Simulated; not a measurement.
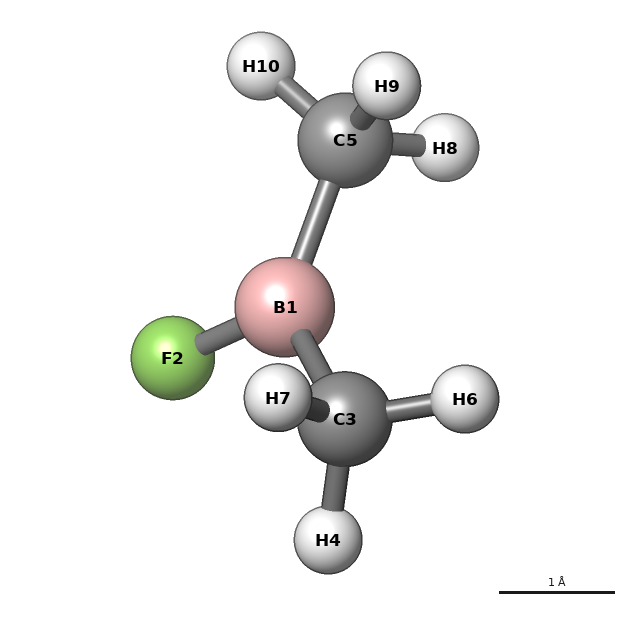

The atoms are numbered. Computed geometry: PBE0-D4/def2-TZVP optimisation.

List the bonds and their lengths.

| bond | length (Å) |
| --- | --- |
| B1–F2 | 1.337 |
| B1–C3 | 1.563 |
| B1–C5 | 1.563 |
| C3–H4 | 1.092 |
| C3–H6 | 1.092 |
| C3–H7 | 1.098 |
| C5–H8 | 1.098 |
| C5–H9 | 1.092 |
| C5–H10 | 1.092 |

The PBE0-D4/def2-TZVP run behind this (10 atoms in its input) took 42 s (wall time) on 4 threads of Intel Xeon Platinum 8375C. The host was shared with other jobs. The program was a development build.
